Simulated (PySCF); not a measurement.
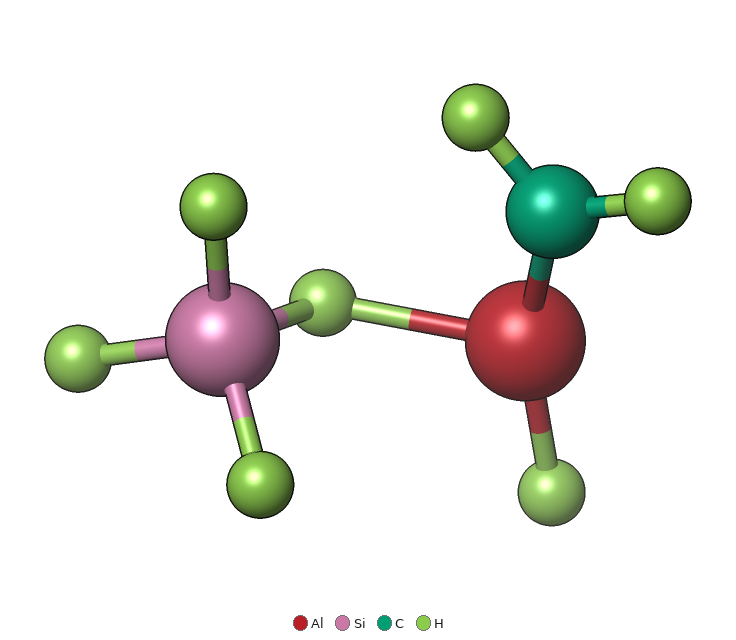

The geometry was computed by an optimisation with PBE0-D4/def2-TZVP. No frequency run is at hand to confirm it as a minimum. Properties computed with RKS r2SCAN-D4/def2-TZVPP, density fitting (PySCF 2.14.0).

What does the calculation give?

The species is CH7AlSi.
- dispersion correction: −4.3 kJ/mol

A run of the r2SCAN-D4/def2-TZVPP calculation behind this (10 atoms in its input) took 13 s (wall time) on 4 threads of Intel Xeon 6975P-C. The host was shared with other jobs.
